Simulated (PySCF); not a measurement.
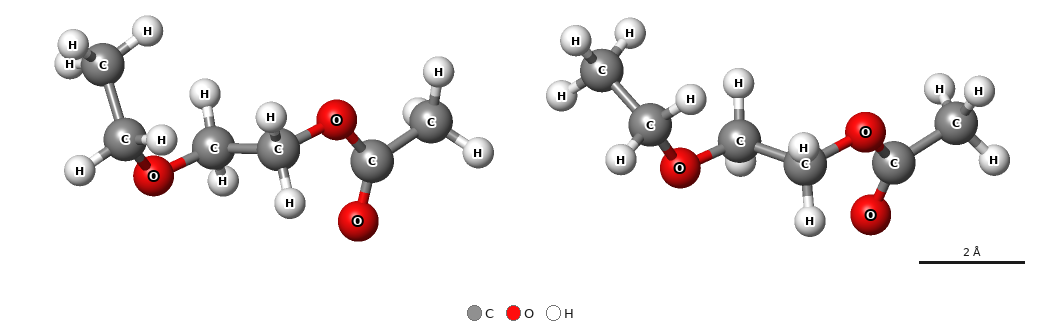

Two geometries of C6H12O3, drawn at one scale. One is the start of a relaxation, the other its converged end. A ball-and-stick model, seen at a tilt.

The calculation used PySCF, PBE0-D3(BJ)/def2-SVP geometry optimisation, gas phase. 

> Which one is relaxed?

The right one is the relaxed one. The start comes from GFN2-xTB. The largest move after the best rigid fit is that of an H atom, 0.98 Å. By element the largest moves are H 0.98 Å, C 0.46 Å, O 0.46 Å. Some distances before and after: C–C 1.538 → 1.522 Å, C–H 1.085 → 1.096 Å, C–H 1.099 → 1.108 Å, C–O 1.415 → 1.406 Å. Among the angles between lasting bonds that change: O–C–C 114.0° → 110.4°, O–C–H 104.7° → 108.0°, O–C–H 103.5° → 106.1°. Among other motions, groups turn about C–O by about 25°, C–O by about 25°. Over 11 geometry steps the energy falls by 0.083 eV. The largest force component goes from 0.62 to 0.012 eV/Å. The run took roughly 3 core-minutes on a shared host.
